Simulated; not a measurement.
**C2F6 (hexafluoroethane): CCSD(T)/6-31G(d) (spherical functions)**

Aim: the vertical singlet–triplet gap of C2F6 (hexafluoroethane) at CCSD(T)/6-31G* (spherical functions), from 2 runs. 

Program for the calculation: unnamed code.

48 further runs of the same task are left out: 10 that didn't finish, 38 set aside as unsound or not needed. Runs told in other sessions of the task aren't counted.

## (1) The molecule

C2F6: 8 atoms, total charge 0, spin state singlet. SMILES: `FC(F)(F)C(F)(F)F`. Geometry: relaxed at PBE0-D4/def2-TZVP.

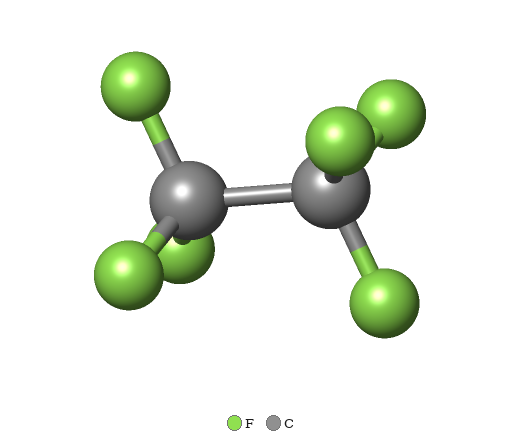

Viewed from a chosen angle; fluorine green, carbon grey.

## (2) A single-point energy at CCSD(T)/6-31G(d) (spherical functions)

Contents of job.yaml:

```yaml
crystal:
  periodic: [false, false, false]
  atoms:
    - {symbol: F, position_ang: [1.065570, -0.767260, 1.152000]}
    - {symbol: C, position_ang: [0.662650, -0.397300, -0.054910]}
    - {symbol: F, position_ang: [1.596070, 0.361280, -0.610920]}
    - {symbol: F, position_ang: [0.478560, -1.476610, -0.801220]}
    - {symbol: C, position_ang: [-0.662670, 0.397270, 0.054890]}
    - {symbol: F, position_ang: [-0.477000, 1.479670, 0.796360]}
    - {symbol: F, position_ang: [-1.068680, 0.762200, -1.152500]}
    - {symbol: F, position_ang: [-1.594500, -0.359250, 0.616310]}
basis:
  gaussian:
    orbitals: 6-31G_st_-spherical.json
correlation:
  method: ccsd_t
  frozen_orbitals: {C: 1, F: 1}
accuracy: high
scf:
  omitted_lower_state_checks: [cluster_reference, increment]
```

The basis set 6-31G* is read from a file made from the Basis Set Exchange's data (not shown).

Command:

```bash
$ dft run job.yaml --threads 1 --pin off --max-ram 3480MiB --events-out events.jsonl --progress --plain --runs-dir runs
```

Log:

```text
Warning: RAYON_NUM_THREADS=1 ignored (pool sized by the plan → 1); use --threads N
Functional definition: HF
  name "HF"
  exchange = exact_x
  correlation = 0
these checks for a lower state are left out or cut short: cluster_reference, increment
2589 factors; integrals over basis functions are off by at most 3.2e-9 eV
mean field evaluation 1: about -18289.8950 eV, gradient 5.9e1 eV
mean field evaluation 2: about -18289.9882 eV, gradient 5.9e1 eV
mean field evaluation 4: about -18296.2404 eV, gradient 4.0e0 eV
mean field evaluation 8: about -18296.2974 eV, gradient 2.2e-1 eV
mean field evaluation 16: about -18296.2977 eV, gradient 1.7e-8 eV
mean field -18296.29766282 eV, -672.3765374328 hartree, gradient 1.7e-8 eV, S^2 0.000000; 0 other end points of the search recorded, 0 dependent functions left out
8 core orbitals not correlated: weight in the atoms' cores, before any rotation towards them, 1.000 or more for the frozen orbitals, at most 0.000 for the correlated occupied ones
reference -18296.29766282 eV, -672.3765374328 hartree; 25, 25 occupied and 79, 79 virtual orbitals, 2589 factors
second order -34.18530507 eV of doubles, -0.00000000 eV of singles
cycle   1  -33.61273237 eV  change    5.7e-1 eV  update   1.3e-1
cycle   2  -34.35755293 eV  change   -7.4e-1 eV  update   3.4e-2
cycle   3  -34.51797469 eV  change   -1.6e-1 eV  update   1.6e-2
cycle   4  -34.51351366 eV  change    4.5e-3 eV  update   3.0e-3
cycle   5  -34.51174046 eV  change    1.8e-3 eV  update   1.3e-3
cycle   6  -34.51204675 eV  change   -3.1e-4 eV  update   3.5e-4
cycle   7  -34.51178493 eV  change    2.6e-4 eV  update   1.1e-4
cycle   8  -34.51167422 eV  change    1.1e-4 eV  update   2.8e-5
cycle   9  -34.51168633 eV  change   -1.2e-5 eV  update   7.1e-6
cycle  10  -34.51169391 eV  change   -7.6e-6 eV  update   2.2e-6
cycle  11  -34.51169229 eV  change    1.6e-6 eV  update   6.7e-7
cycle  12  -34.51169321 eV  change   -9.2e-7 eV  update   2.5e-7
cycle  13  -34.51169341 eV  change   -1.9e-7 eV  update   8.3e-8
cycle  14  -34.51169348 eV  change   -7.8e-8 eV  update   4.1e-8
cycle  15  -34.51169376 eV  change   -2.7e-7 eV  update   1.2e-7
cycle  16  -34.51169375 eV  change    2.9e-9 eV  update   2.4e-8
cycle  17  -34.51169378 eV  change   -2.2e-8 eV  update   6.0e-9
cycle  18  -34.51169377 eV  change    2.1e-9 eV  update   1.8e-9
perturbative correction -0.80356989 eV, -0.0295306486 hartree
Total energy: -18331.61292648 eV, -673.6743494347 hartree
Checks for a lower state left out: cluster_reference, increment
```

It took 3.3 min on 1 thread of Arm Neoverse V1, shared host; peak memory 1.2 GiB.

## (3) The triplet

Contents of input.yaml:

```yaml
basis:
  gaussian:
    orbitals: 6-31G_st_-spherical.json
crystal:
  periodic: [false, false, false]
  atoms:
    - {symbol: F, position_ang: [1.065570, -0.767260, 1.152000]}
    - {symbol: C, position_ang: [0.662650, -0.397300, -0.054910]}
    - {symbol: F, position_ang: [1.596070, 0.361280, -0.610920]}
    - {symbol: F, position_ang: [0.478560, -1.476610, -0.801220]}
    - {symbol: C, position_ang: [-0.662670, 0.397270, 0.054890]}
    - {symbol: F, position_ang: [-0.477000, 1.479670, 0.796360]}
    - {symbol: F, position_ang: [-1.068680, 0.762200, -1.152500]}
    - {symbol: F, position_ang: [-1.594500, -0.359250, 0.616310]}
magnetization:
  spin_polarized: true
  initial_magnetization: 2
correlation:
  method: ccsd_t
  frozen_orbitals: {C: 1, F: 1}
accuracy: high
scf:
  omitted_lower_state_checks: [cluster_reference, increment]
```

The basis set 6-31G* is read from a file made from the Basis Set Exchange's data (not shown).

Command:

```bash
$ dft run input.yaml --threads 1 --pin off --max-ram 3480MiB --events-out events.jsonl --progress --plain --runs-dir runs
```

Log:

```text
Warning: RAYON_NUM_THREADS=1 ignored (pool sized by the plan → 1); use --threads N
[... 4 set-up lines as earlier in the session ...]
these checks for a lower state are left out or cut short: cluster_reference, increment
2589 factors; integrals over basis functions are off by at most 3.2e-9 eV
mean field evaluation 1: about -18277.2729 eV, gradient 4.0e1 eV
mean field evaluation 2: about -18277.2863 eV, gradient 4.0e1 eV
mean field evaluation 4: about -18283.1044 eV, gradient 3.6e0 eV
mean field evaluation 8: about -18283.2111 eV, gradient 2.1e-1 eV
mean field evaluation 16: about -18283.2122 eV, gradient 8.6e-3 eV
mean field evaluation 32: about -18283.2164 eV, gradient 1.9e-5 eV
mean field evaluation 64: about -18283.2163 eV, gradient 1.7e-7 eV
mean field -18283.21637686 eV, -671.8958090406 hartree, gradient 2.7e-8 eV, S^2 2.015765; 6 other end points of the search recorded, 0 dependent functions left out
8 core orbitals not correlated: weight in the atoms' cores, before any rotation towards them, 1.000 or more for the frozen orbitals, at most 0.000 for the correlated occupied ones
reference -18283.21637686 eV, -671.8958090406 hartree; 26, 24 occupied and 78, 80 virtual orbitals, 2589 factors
second order -35.26239434 eV of doubles, -0.00000000 eV of singles
cycle   1  -34.15325871 eV  change     1.1e0 eV  update   1.7e-1
cycle   2  -35.11162277 eV  change   -9.6e-1 eV  update   5.1e-2
cycle   3  -35.33625062 eV  change   -2.2e-1 eV  update   2.9e-2
cycle   4  -35.33116465 eV  change    5.1e-3 eV  update   1.0e-2
cycle   5  -35.32405614 eV  change    7.1e-3 eV  update   5.3e-3
cycle   6  -35.32591733 eV  change   -1.9e-3 eV  update   2.1e-3
cycle   7  -35.32606004 eV  change   -1.4e-4 eV  update   1.5e-3
cycle   8  -35.32606055 eV  change   -5.1e-7 eV  update   9.5e-4
cycle   9  -35.32656477 eV  change   -5.0e-4 eV  update   6.9e-4
cycle  10  -35.32639997 eV  change    1.6e-4 eV  update   3.2e-4
cycle  11  -35.32628158 eV  change    1.2e-4 eV  update   1.8e-4
cycle  12  -35.32647904 eV  change   -2.0e-4 eV  update   1.0e-4
cycle  13  -35.32646900 eV  change    1.0e-5 eV  update   6.4e-5
cycle  14  -35.32648981 eV  change   -2.1e-5 eV  update   4.1e-5
cycle  15  -35.32648236 eV  change    7.4e-6 eV  update   2.6e-5
cycle  16  -35.32646148 eV  change    2.1e-5 eV  update   1.5e-5
cycle  17  -35.32646035 eV  change    1.1e-6 eV  update   1.1e-5
cycle  18  -35.32646235 eV  change   -2.0e-6 eV  update   5.7e-6
cycle  19  -35.32646435 eV  change   -2.0e-6 eV  update   4.2e-6
cycle  20  -35.32646463 eV  change   -2.8e-7 eV  update   2.0e-6
cycle  21  -35.32646379 eV  change    8.4e-7 eV  update   1.6e-6
cycle  22  -35.32646311 eV  change    6.9e-7 eV  update   1.3e-6
cycle  23  -35.32646315 eV  change   -4.8e-8 eV  update   1.3e-6
cycle  24  -35.32646318 eV  change   -2.2e-8 eV  update   1.3e-6
cycle  25  -35.32646323 eV  change   -5.0e-8 eV  update   1.2e-6
cycle  26  -35.32646342 eV  change   -2.0e-7 eV  update   1.2e-6
cycle  27  -35.32646350 eV  change   -8.1e-8 eV  update   1.2e-6
cycle  28  -35.32646367 eV  change   -1.7e-7 eV  update   1.2e-6
cycle  29  -35.32646266 eV  change    1.0e-6 eV  update   1.1e-6
cycle  30  -35.32646281 eV  change   -1.5e-7 eV  update   8.1e-7
cycle  31  -35.32646305 eV  change   -2.4e-7 eV  update   5.0e-7
cycle  32  -35.32646344 eV  change   -3.8e-7 eV  update   3.1e-7
cycle  33  -35.32646349 eV  change   -5.2e-8 eV  update   2.0e-7
cycle  34  -35.32646335 eV  change    1.4e-7 eV  update   1.4e-7
cycle  35  -35.32646327 eV  change    7.7e-8 eV  update   7.9e-8
cycle  36  -35.32646328 eV  change   -1.0e-8 eV  update   4.0e-8
cycle  37  -35.32646331 eV  change   -3.4e-8 eV  update   2.0e-8
cycle  38  -35.32646333 eV  change   -1.7e-8 eV  update   1.0e-8
cycle  39  -35.32646333 eV  change  -3.0e-10 eV  update   5.8e-9
perturbative correction -1.03691075 eV, -0.0381057672 hartree
Total energy: -18319.57975094 eV, -673.2321383900 hartree
Checks for a lower state left out: cluster_reference, increment
```

Run time: 21 min. Hardware: 1 thread of Arm Neoverse V1, shared host; peak memory 3 GiB.

## (4) Results

Level: CCSD(T)/6-31G* (spherical functions), 8 core orbitals frozen.

| quantity | value |
| --- | --- |
| singlet: total energy | -673.67435 Eh |
| singlet: correlation energy (8 core orbitals frozen) | -1297.8 mEh |
| singlet: (T) correction | -29.53 mEh |
| singlet: T1 diagnostic | 0.012 |
| triplet: total energy | -673.23214 Eh |
| triplet: correlation energy (8 core orbitals frozen) | -1336.3 mEh |
| triplet: (T) correction | -38.11 mEh |
| triplet: ⟨S²⟩ of the reference determinant | 2.016 |
| triplet: T1 diagnostic | 0.019 |
| vertical energy of the triplet above the singlet | 12.033 eV |

In words: At this shape the triplet lies 12.03 eV (277 kcal/mol) above the singlet. The triples (singlet) make up 2.3 % of the correlation energy. The triples (triplet) make up 2.9 % of the correlation energy.
